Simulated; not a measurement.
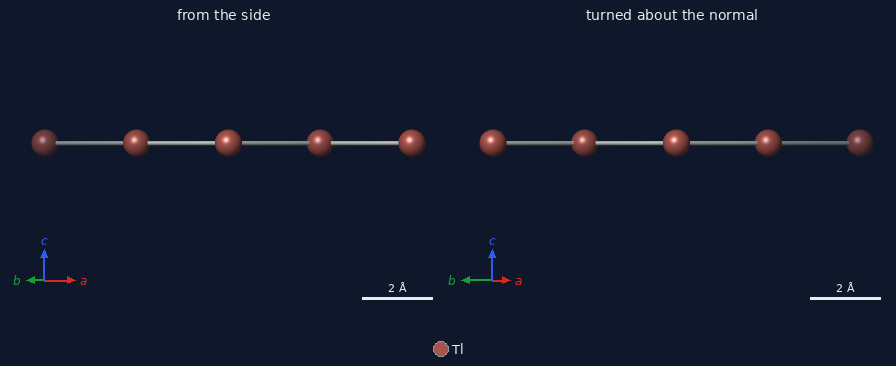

A ball-and-stick picture of a periodic sheet, seen from the side and turned about the normal. The surface normal points up in side views; the vacuum is left out. 2×2 cells are drawn in the plane, with atoms at the edges repeated.

The cell holds 2 Tl.

Question: What is the slab's thickness, atom centre to atom centre?

Answer: About 0.0 Å from the lowest to the highest atom.

Question: How are the atoms coordinated and connected?

Answer: Tl is surrounded by three Tl in a trigonal planar arrangement at about 3.0 Å. The contacts within bonding distance build Tl layers parallel to the surface.

Its origin is a structure type filled with this element by a generator (whether the element takes this form wasn't checked). The final geometry of a relaxation with the program, DFT PBE, scalar-relativistic, plane waves, PAW is shown.

Run time: the PBE cell relaxation behind this (2 atoms in its input) took 39 s of wall time on one thread of Arm Neoverse V1, with a peak memory of 0.63 GiB. The host was shared with other jobs. The program was a development build.
